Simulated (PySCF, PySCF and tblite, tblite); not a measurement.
# 2-hydroxy-1-fluorobenzene (C₆H₅FO): conformers and averaged spectra

Which conformers does 2-hydroxy-1-fluorobenzene (C₆H₅FO) (`Oc1ccccc1F`) populate, and what do their averaged NMR parameters look like?

Programs: PySCF 2.14.0 with density-fitted response routines of our own, and tblite 0.8.0. All values are computed, except where a source is named. Atoms count from 0 throughout.

## 1. The molecule as given

13 atoms, charge 0, multiplicity 1; geometry from: MMFF94s geometry.

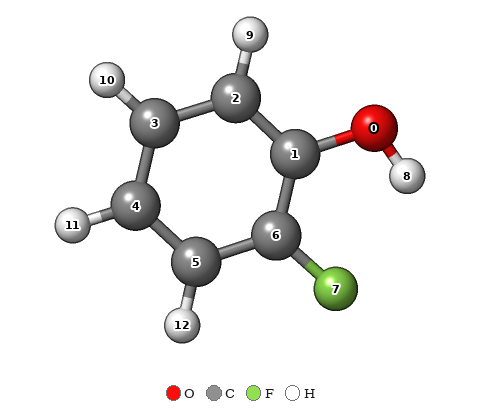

The starting geometry (oxygen red, carbon grey, fluorine green, hydrogen white), atoms numbered.

## 2. GFN2-xTB relaxation, conformer 1

Job settings and geometry (Å):

```
{"job": {"xc": "GFN2-xTB", "basis": "xTB", "kind": "relax"}, "charge": 0, "multiplicity": 1}
O      2.455400     0.335400     0.307200
C      1.094400     0.195700     0.131400
C      0.306900     1.321600     0.159600
C     -1.083400     1.198300    -0.021800
C     -1.652000    -0.076000    -0.188800
C     -0.844300    -1.210500    -0.213000
C      0.533600    -1.064400    -0.044800
F      1.329300    -2.146300    -0.048400
H      2.838500    -0.559700     0.269400
H      0.738100     2.304700     0.303000
H     -1.719500     2.072700    -0.004200
H     -2.729600    -0.175400    -0.325900
H     -1.271700    -2.195600    -0.341300
```

Started as:

```
OMP_NUM_THREADS=1 python ens_run.py task.json out
```

The driver reads the study from task.json and runs its stages one after another.

The log of the run:

```text
step      E/eV     max force
  0    -657.95397    1.714
  1    -658.00837    0.653
  2    -658.02227    0.216
  3    -658.02676    0.192
  4    -658.02881    0.094
  5    -658.02930    0.070
  6    -658.02953    0.040
  7    -658.02953    0.040
  8    -658.02964    0.038
  9    -658.02991    0.036
 10    -658.03003    0.033
 11    -658.03015    0.028
 12    -658.03025    0.035
 13    -658.03033    0.027
 14    -658.03037    0.020
 15    -658.03040    0.014
 16    -658.03043    0.013
 17    -658.03046    0.015
 18    -658.03047    0.008
 19    -658.03047    0.006
 20    -658.03048    0.005
 21    -658.03048    0.005
 22    -658.03048    0.005
 23    -658.03048    0.002
```

Relaxing gained 0.077 eV and moved the atoms by 0.02 Å on average (rms).

GFN2-xTB relaxation, conformer 2:

Job settings and geometry (Å):

```
{"job": {"xc": "GFN2-xTB", "basis": "xTB", "kind": "relax"}, "charge": 0, "multiplicity": 1}
O      2.426300     0.585500    -0.147900
C      1.084500     0.284700    -0.078400
C      0.680000    -1.045100     0.076000
C     -0.696400    -1.319000     0.141700
C     -1.637200    -0.296800     0.094100
C     -1.216500     1.025600    -0.057500
C      0.149900     1.310200    -0.135500
F      0.548700     2.586700    -0.263400
H      2.942200    -0.232300    -0.087200
H      1.382000    -1.857400     0.128300
H     -1.032400    -2.357700     0.258900
H     -2.701500    -0.524200     0.149000
H     -1.933900     1.840200    -0.095700
```

The log of the run:

```text
step      E/eV     max force
  0    -657.85936    1.614
  1    -657.90067    0.635
  2    -657.91364    0.347
  3    -657.92154    0.182
  4    -657.92326    0.078
  5    -657.92371    0.067
  6    -657.92398    0.048
  7    -657.92433    0.061
  8    -657.92457    0.037
  9    -657.92457    0.037
 10    -657.92464    0.029
 11    -657.92470    0.027
 12    -657.92474    0.024
 13    -657.92483    0.025
 14    -657.92486    0.019
 15    -657.92490    0.016
 16    -657.92493    0.018
 17    -657.92496    0.014
 18    -657.92498    0.010
 19    -657.92498    0.005
 20    -657.92498    0.004
```

Gain 0.066 eV; displacement 0.02 Å root mean square.

## 3. Shieldings, conformer 1: mPW1PW91/pcSseg-1 in cyclohexane

Job settings and geometry (Å):

```
{"job": {"xc": "mPW1PW91", "basis": "pcSseg-1", "solvent": "cyclohexane", "kind": "nmr", "pop": true}, "charge": 0, "multiplicity": 1}
O      2.444536     0.331469     0.305264
C      1.107380     0.194046     0.141765
C      0.284528     1.315127     0.152712
C     -1.081113     1.178689    -0.014303
C     -1.652656    -0.070003    -0.194233
C     -0.851891    -1.199441    -0.208234
C      0.507921    -1.050524    -0.041265
F      1.319379    -2.145766    -0.051781
H      2.864422    -0.539154     0.272201
H      0.740356     2.281756     0.293618
H     -1.704965     2.059046    -0.003635
H     -2.718742    -0.168288    -0.323958
H     -1.263543    -2.186469    -0.345881
```

The log of the run:

```text
coarse grid: 11792 points
cycle   1  E = -406.4100461177  dE =  1.526e+00  |g| = 7.147e-01  |ddm| = 3.634e+00
cycle   2  E = -406.3152485014  dE =  9.480e-02  |g| = 1.017e+00  |ddm| = 1.349e+00
cycle   3  E = -406.5016636414  dE = -1.864e-01  |g| = 1.072e-01  |ddm| = 8.672e-01
cycle   4  E = -406.5042616832  dE = -2.598e-03  |g| = 3.344e-02  |ddm| = 1.181e-01
cycle   5  E = -406.5045205317  dE = -2.588e-04  |g| = 1.006e-02  |ddm| = 3.713e-02
cycle   6  E = -406.5045419555  dE = -2.142e-05  |g| = 3.674e-03  |ddm| = 1.105e-02
cycle   7  E = -406.5045453172  dE = -3.362e-06  |g| = 6.674e-04  |ddm| = 3.414e-03
final grid: 116920 points
cycle   8  E = -406.5698613865  dE = -3.306e-05  |g| = 6.800e-03  |ddm| = 3.965e-02
cycle   9  E = -406.5698510111  dE =  1.038e-05  |g| = 1.017e-02  |ddm| = 1.371e-02
cycle  10  E = -406.5698711274  dE = -2.012e-05  |g| = 7.632e-04  |ddm| = 8.150e-03
cycle  11  E = -406.5698712455  dE = -1.180e-07  |g| = 1.608e-04  |ddm| = 7.849e-04
cycle  12  E = -406.5698712496  dE = -4.142e-09  |g| = 8.925e-05  |ddm| = 2.186e-04
cycle  13  E = -406.5698712514  dE = -1.848e-09  |g| = 1.945e-05  |ddm| = 9.002e-05
cycle  14  E = -406.5698712515  dE = -9.038e-11  |g| = 4.382e-06  |ddm| = 1.991e-05
converged SCF energy = -406.5698712515

GIAO shielding tensors (ppm)
atom      isotropic    diamagn.    paramagn.     s11        s22        s33       span
  0 O      236.876     386.616    -149.740    188.345    226.937    295.346    107.000
  1 C       33.912     254.325    -220.413    -33.503     12.930    122.308    155.812
  2 C       63.689     253.251    -189.563    -21.996     47.184    165.878    187.874
  3 C       55.177     253.202    -198.025    -52.662     40.926    177.266    229.928
  4 C       61.197     254.138    -192.941    -39.814     47.606    175.800    215.614
  5 C       64.413     256.706    -192.293    -21.906     47.914    167.232    189.138
  6 C       26.072     253.113    -227.041    -35.041     29.463     83.794    118.835
  7 F      333.425     476.831    -143.406    268.944    322.808    408.524    139.580
  8 H       26.353      31.228      -4.875     16.165     27.234     35.660     19.495
  9 H       24.375      30.063      -5.688     20.742     24.650     27.733      6.991
 10 H       24.319      30.292      -5.973     20.963     25.271     26.724      5.761
 11 H       24.615      30.467      -5.852     21.139     25.951     26.756      5.617
 12 H       24.273      30.246      -5.974     20.828     24.677     27.314      6.486
```

It took 17 s on 1 thread of Arm Neoverse V1, shared host; peak memory 0.81 GiB.

This run: HOMO -6.78 eV, LUMO -0.36 eV; dipole 0.85 D.

## 4. Single-point energy, conformer 1: B3LYP/def2-SVP in cyclohexane

The job, as its differences from that of step 3:

```diff
@@ -1,2 +1,2 @@
-{"job": {"xc": "mPW1PW91", "basis": "pcSseg-1", "solvent": "cyclohexane", "kind": "nmr", "pop": true}, "charge": 0, "multiplicity": 1}
+{"job": {"xc": "B3LYP", "basis": "def2-SVP", "solvent": "cyclohexane", "kind": "sp"}, "charge": 0, "multiplicity": 1}
 O      2.444536     0.331469     0.305264
```

The log of the run:

```text
coarse grid: 11792 points
cycle   1  E = -406.2207395942  dE =  1.408e+00  |g| = 7.619e-01  |ddm| = 4.864e+00
cycle   2  E = -406.0777944788  dE =  1.429e-01  |g| = 1.150e+00  |ddm| = 1.991e+00
cycle   3  E = -406.3286243232  dE = -2.508e-01  |g| = 1.277e-01  |ddm| = 1.296e+00
cycle   4  E = -406.3325668664  dE = -3.943e-03  |g| = 3.499e-02  |ddm| = 1.734e-01
cycle   5  E = -406.3328457216  dE = -2.789e-04  |g| = 1.214e-02  |ddm| = 5.083e-02
cycle   6  E = -406.3328803880  dE = -3.467e-05  |g| = 3.992e-03  |ddm| = 1.670e-02
cycle   7  E = -406.3328845376  dE = -4.150e-06  |g| = 9.314e-04  |ddm| = 4.951e-03
final grid: 116920 points
cycle   8  E = -406.4092838561  dE = -3.706e-05  |g| = 5.979e-03  |ddm| = 4.517e-02
cycle   9  E = -406.4092747253  dE =  9.131e-06  |g| = 9.031e-03  |ddm| = 1.609e-02
cycle  10  E = -406.4092920467  dE = -1.732e-05  |g| = 8.160e-04  |ddm| = 1.001e-02
cycle  11  E = -406.4092921885  dE = -1.418e-07  |g| = 1.593e-04  |ddm| = 1.058e-03
cycle  12  E = -406.4092921918  dE = -3.335e-09  |g| = 1.004e-04  |ddm| = 2.859e-04
cycle  13  E = -406.4092921941  dE = -2.249e-09  |g| = 1.600e-05  |ddm| = 1.146e-04
cycle  14  E = -406.4092921941  dE = -5.355e-11  |g| = 7.077e-06  |ddm| = 2.298e-05
converged SCF energy = -406.4092921941
```

It took 6.2 s on 1 thread of Arm Neoverse V1, shared host; peak memory 0.7 GiB.

This run: HOMO -6.33 eV, LUMO -0.31 eV; dipole 0.63 D.

## 5. Shieldings, conformer 2: mPW1PW91/pcSseg-1 in cyclohexane

Job settings and geometry (Å):

```
{"job": {"xc": "mPW1PW91", "basis": "pcSseg-1", "solvent": "cyclohexane", "kind": "nmr", "pop": false}, "charge": 0, "multiplicity": 1}
O      2.412601     0.591159    -0.148254
C      1.098278     0.269566    -0.068190
C      0.648235    -1.037615     0.072434
C     -0.704999    -1.318181     0.149495
C     -1.635359    -0.297031     0.088255
C     -1.208610     1.013196    -0.051258
C      0.141730     1.285422    -0.128050
F      0.545823     2.564344    -0.264842
H      2.951631    -0.206814    -0.091678
H      1.373213    -1.839114     0.120750
H     -1.028623    -2.341868     0.257630
H     -2.689811    -0.514601     0.147811
H     -1.908497     1.832023    -0.101830
```

The log of the run:

```text
coarse grid: 11792 points
cycle   1  E = -406.4079590738  dE =  1.538e+00  |g| = 7.126e-01  |ddm| = 3.620e+00
cycle   2  E = -406.3268091418  dE =  8.115e-02  |g| = 9.898e-01  |ddm| = 1.401e+00
cycle   3  E = -406.4994553411  dE = -1.726e-01  |g| = 1.057e-01  |ddm| = 8.313e-01
cycle   4  E = -406.5019278882  dE = -2.473e-03  |g| = 3.210e-02  |ddm| = 1.129e-01
cycle   5  E = -406.5021673819  dE = -2.395e-04  |g| = 9.440e-03  |ddm| = 3.604e-02
cycle   6  E = -406.5021845678  dE = -1.719e-05  |g| = 4.017e-03  |ddm| = 1.110e-02
cycle   7  E = -406.5021884102  dE = -3.842e-06  |g| = 7.190e-04  |ddm| = 3.943e-03
final grid: 116920 points
cycle   8  E = -406.5663423196  dE = -3.192e-05  |g| = 6.665e-03  |ddm| = 4.020e-02
cycle   9  E = -406.5663321239  dE =  1.020e-05  |g| = 1.000e-02  |ddm| = 1.367e-02
cycle  10  E = -406.5663516828  dE = -1.956e-05  |g| = 7.993e-04  |ddm| = 8.419e-03
cycle  11  E = -406.5663518153  dE = -1.325e-07  |g| = 1.639e-04  |ddm| = 8.629e-04
cycle  12  E = -406.5663518190  dE = -3.712e-09  |g| = 1.074e-04  |ddm| = 2.322e-04
cycle  13  E = -406.5663518217  dE = -2.662e-09  |g| = 1.818e-05  |ddm| = 1.018e-04
cycle  14  E = -406.5663518218  dE = -7.651e-11  |g| = 3.973e-06  |ddm| = 1.838e-05
converged SCF energy = -406.5663518218

GIAO shielding tensors (ppm)
atom      isotropic    diamagn.    paramagn.     s11        s22        s33       span
  0 O      227.700     385.747    -158.046    186.158    245.791    251.152     64.993
  1 C       34.131     254.939    -220.808    -32.967     13.218    122.143    155.110
  2 C       64.545     257.688    -193.143    -21.499     59.659    155.475    176.974
  3 C       56.303     253.545    -197.242    -50.860     43.276    176.494    227.355
  4 C       60.386     254.147    -193.761    -42.220     47.427    175.951    218.171
  5 C       62.098     256.597    -194.499    -25.920     46.842    165.372    191.292
  6 C       26.318     248.505    -222.187    -35.772     28.514     86.211    121.983
  7 F      318.302     473.799    -155.496    247.371    299.442    408.094    160.723
  8 H       27.164      30.703      -3.539     19.103     25.208     37.180     18.077
  9 H       24.728      31.980      -7.252     21.107     24.976     28.100      6.993
 10 H       24.459      30.655      -6.196     21.106     25.410     26.859      5.753
 11 H       24.597      30.472      -5.875     21.224     25.838     26.730      5.506
 12 H       24.272      29.873      -5.602     20.943     24.533     27.339      6.397
```

Run time: 15 s. Hardware: 1 thread of Arm Neoverse V1, shared host; peak memory 0.87 GiB.

Key values: HOMO -6.74 eV, LUMO -0.34 eV; dipole 3.09 D.

## 6. Single-point energy, conformer 2: B3LYP/def2-SVP in cyclohexane

The job, as its differences from that of step 5:

```diff
@@ -1,2 +1,2 @@
-{"job": {"xc": "mPW1PW91", "basis": "pcSseg-1", "solvent": "cyclohexane", "kind": "nmr", "pop": false}, "charge": 0, "multiplicity": 1}
+{"job": {"xc": "B3LYP", "basis": "def2-SVP", "solvent": "cyclohexane", "kind": "sp"}, "charge": 0, "multiplicity": 1}
 O      2.412601     0.591159    -0.148254
```

The log of the run:

```text
coarse grid: 11792 points
cycle   1  E = -406.2182999203  dE =  1.420e+00  |g| = 7.620e-01  |ddm| = 4.878e+00
cycle   2  E = -406.0921832024  dE =  1.261e-01  |g| = 1.123e+00  |ddm| = 1.931e+00
cycle   3  E = -406.3266477877  dE = -2.345e-01  |g| = 1.246e-01  |ddm| = 1.146e+00
cycle   4  E = -406.3303503523  dE = -3.703e-03  |g| = 3.247e-02  |ddm| = 1.639e-01
cycle   5  E = -406.3305986101  dE = -2.483e-04  |g| = 9.947e-03  |ddm| = 4.771e-02
cycle   6  E = -406.3306193412  dE = -2.073e-05  |g| = 4.238e-03  |ddm| = 1.438e-02
cycle   7  E = -406.3306238660  dE = -4.525e-06  |g| = 9.512e-04  |ddm| = 5.037e-03
final grid: 116920 points
cycle   8  E = -406.4055705317  dE = -3.522e-05  |g| = 6.139e-03  |ddm| = 5.102e-02
cycle   9  E = -406.4055604306  dE =  1.010e-05  |g| = 9.325e-03  |ddm| = 1.714e-02
cycle  10  E = -406.4055791242  dE = -1.869e-05  |g| = 9.319e-04  |ddm| = 1.086e-02
cycle  11  E = -406.4055793179  dE = -1.937e-07  |g| = 1.910e-04  |ddm| = 1.208e-03
cycle  12  E = -406.4055793229  dE = -4.978e-09  |g| = 1.185e-04  |ddm| = 3.385e-04
cycle  13  E = -406.4055793262  dE = -3.238e-09  |g| = 1.520e-05  |ddm| = 1.327e-04
cycle  14  E = -406.4055793262  dE = -4.388e-11  |g| = 8.233e-06  |ddm| = 2.257e-05
converged SCF energy = -406.4055793262
```

It took 6.1 s on 1 thread of Arm Neoverse V1, shared host; peak memory 0.71 GiB.

In short: HOMO -6.29 eV, LUMO -0.29 eV; dipole 2.87 D.

## 7. Couplings, conformer 1: B3LYP/pcJ-1+6-31G*

Job settings and geometry (Å):

```
{"job": {"xc": "B3LYP", "basis": {"default": "6-31G*", "H": "pcJ-1", "F": "pcJ-1"}, "nuclei": ["H", "F", "P", "Si", "B"], "kind": "j"}, "charge": 0, "multiplicity": 1}
O      2.444536     0.331469     0.305264
C      1.107380     0.194046     0.141765
C      0.284528     1.315127     0.152712
C     -1.081113     1.178689    -0.014303
C     -1.652656    -0.070003    -0.194233
C     -0.851891    -1.199441    -0.208234
C      0.507921    -1.050524    -0.041265
F      1.319379    -2.145766    -0.051781
H      2.864422    -0.539154     0.272201
H      0.740356     2.281756     0.293618
H     -1.704965     2.059046    -0.003635
H     -2.718742    -0.168288    -0.323958
H     -1.263543    -2.186469    -0.345881
```

The log of the run:

```text
coarse grid: 11792 points
cycle   1  E = -406.6447252764  dE =  1.477e+00  |g| = 7.712e-01  |ddm| = 3.722e+00
cycle   2  E = -406.5025848331  dE =  1.421e-01  |g| = 1.158e+00  |ddm| = 1.650e+00
cycle   3  E = -406.7539332771  dE = -2.513e-01  |g| = 1.442e-01  |ddm| = 1.111e+00
cycle   4  E = -406.7590066889  dE = -5.073e-03  |g| = 4.167e-02  |ddm| = 1.810e-01
cycle   5  E = -406.7593755526  dE = -3.689e-04  |g| = 1.798e-02  |ddm| = 5.271e-02
cycle   6  E = -406.7594574317  dE = -8.188e-05  |g| = 4.301e-03  |ddm| = 2.055e-02
cycle   7  E = -406.7594621215  dE = -4.690e-06  |g| = 1.176e-03  |ddm| = 4.640e-03
final grid: 116920 points
cycle   8  E = -406.7108758002  dE = -6.361e-05  |g| = 6.635e-03  |ddm| = 2.801e-02
cycle   9  E = -406.7108667846  dE =  9.016e-06  |g| = 9.632e-03  |ddm| = 1.346e-02
cycle  10  E = -406.7108858295  dE = -1.904e-05  |g| = 1.225e-03  |ddm| = 8.336e-03
cycle  11  E = -406.7108861082  dE = -2.786e-07  |g| = 2.295e-04  |ddm| = 1.237e-03
cycle  12  E = -406.7108861148  dE = -6.650e-09  |g| = 1.515e-04  |ddm| = 3.369e-04
cycle  13  E = -406.7108861207  dE = -5.861e-09  |g| = 2.470e-05  |ddm| = 1.596e-04
cycle  14  E = -406.7108861208  dE = -1.448e-10  |g| = 8.990e-06  |ddm| = 2.943e-05
converged SCF energy = -406.7108861208

Indirect spin-spin couplings (Hz)
  i      j    bonds     total        FC       PSO       DSO        SD
  7 F    8 H    4     -4.515    -4.294    -1.811     2.310    -0.721
  7 F    9 H    4      8.548     9.057     1.199    -1.511    -0.197
  7 F   10 H    5     -1.642    -0.711     0.644    -1.426    -0.149
  7 F   11 H    4      4.240     5.004     0.719    -1.361    -0.122
  7 F   12 H    3     11.489    14.596    -2.292     0.006    -0.821
  8 H    9 H    4     -0.935    -0.036     1.765    -2.664         -
  8 H   11 H    6     -0.353     0.149     0.940    -1.442         -
  8 H   12 H    5     -0.415    -0.109     0.905    -1.212         -
  9 H   10 H    3      9.259     9.461     0.176    -0.378         -
  9 H   11 H    4      0.737     1.389     1.201    -1.853         -
  9 H   12 H    5     -0.410     0.262     1.204    -1.876         -
 10 H   11 H    3      8.492     8.716     0.214    -0.437         -
 10 H   12 H    4      0.573     1.233     1.203    -1.864         -
 11 H   12 H    3      9.321     9.542     0.191    -0.412         -
```

Run time: 19 s. Hardware: 1 thread of Arm Neoverse V1, shared host; peak memory 0.84 GiB.

Key values: HOMO -6.21 eV, LUMO -0.13 eV; dipole 0.74 D.

## 8. Couplings, conformer 2: B3LYP/pcJ-1+6-31G*

Job settings and geometry (Å):

```
{"job": {"xc": "B3LYP", "basis": {"default": "6-31G*", "H": "pcJ-1", "F": "pcJ-1"}, "nuclei": ["H", "F", "P", "Si", "B"], "kind": "j"}, "charge": 0, "multiplicity": 1}
O      2.412601     0.591159    -0.148254
C      1.098278     0.269566    -0.068190
C      0.648235    -1.037615     0.072434
C     -0.704999    -1.318181     0.149495
C     -1.635359    -0.297031     0.088255
C     -1.208610     1.013196    -0.051258
C      0.141730     1.285422    -0.128050
F      0.545823     2.564344    -0.264842
H      2.951631    -0.206814    -0.091678
H      1.373213    -1.839114     0.120750
H     -1.028623    -2.341868     0.257630
H     -2.689811    -0.514601     0.147811
H     -1.908497     1.832023    -0.101830
```

The log of the run:

```text
coarse grid: 11792 points
cycle   1  E = -406.6395304627  dE =  1.491e+00  |g| = 7.721e-01  |ddm| = 3.716e+00
cycle   2  E = -406.5201228762  dE =  1.194e-01  |g| = 1.124e+00  |ddm| = 1.537e+00
cycle   3  E = -406.7505290163  dE = -2.304e-01  |g| = 1.370e-01  |ddm| = 9.431e-01
cycle   4  E = -406.7549594295  dE = -4.430e-03  |g| = 3.721e-02  |ddm| = 1.592e-01
cycle   5  E = -406.7552615366  dE = -3.021e-04  |g| = 1.501e-02  |ddm| = 4.652e-02
cycle   6  E = -406.7553150733  dE = -5.354e-05  |g| = 5.001e-03  |ddm| = 1.899e-02
cycle   7  E = -406.7553213671  dE = -6.294e-06  |g| = 1.218e-03  |ddm| = 5.553e-03
final grid: 116920 points
cycle   8  E = -406.7055010571  dE = -6.349e-05  |g| = 7.269e-03  |ddm| = 3.160e-02
cycle   9  E = -406.7054895867  dE =  1.147e-05  |g| = 1.079e-02  |ddm| = 1.467e-02
cycle  10  E = -406.7055123339  dE = -2.275e-05  |g| = 1.324e-03  |ddm| = 9.409e-03
cycle  11  E = -406.7055126837  dE = -3.498e-07  |g| = 2.876e-04  |ddm| = 1.442e-03
cycle  12  E = -406.7055126947  dE = -1.095e-08  |g| = 1.924e-04  |ddm| = 4.293e-04
cycle  13  E = -406.7055127039  dE = -9.223e-09  |g| = 2.293e-05  |ddm| = 1.935e-04
cycle  14  E = -406.7055127040  dE = -1.094e-10  |g| = 1.088e-05  |ddm| = 2.774e-05
converged SCF energy = -406.7055127040

Indirect spin-spin couplings (Hz)
  i      j    bonds     total        FC       PSO       DSO        SD
  7 F    8 H    4     -2.021    -0.325     0.961    -2.299    -0.359
  7 F    9 H    4      7.944     8.360     1.259    -1.518    -0.156
  7 F   10 H    5     -1.632    -0.589     0.557    -1.434    -0.167
  7 F   11 H    4      3.480     4.119     0.887    -1.371    -0.155
  7 F   12 H    3     11.844    15.267    -2.593     0.019    -0.849
  8 H    9 H    4      0.666    -0.157    -1.626     2.449         -
  8 H   10 H    5     -0.152     0.143     0.596    -0.891         -
  8 H   11 H    6     -0.372     0.106     0.919    -1.397         -
  8 H   12 H    5      0.288     0.885     1.252    -1.849         -
  9 H   10 H    3      8.909     9.094     0.114    -0.300         -
  9 H   11 H    4      0.589     1.241     1.191    -1.843         -
  9 H   12 H    5     -0.443     0.230     1.201    -1.874         -
 10 H   11 H    3      8.545     8.779     0.221    -0.455         -
 10 H   12 H    4      0.578     1.239     1.204    -1.865         -
 11 H   12 H    3      9.162     9.377     0.184    -0.399         -
```

It took 19 s on 1 thread of Arm Neoverse V1, shared host; peak memory 0.84 GiB.

In short: HOMO -6.18 eV, LUMO -0.11 eV; dipole 2.83 D.

(Part 1 of 2 ends here.)
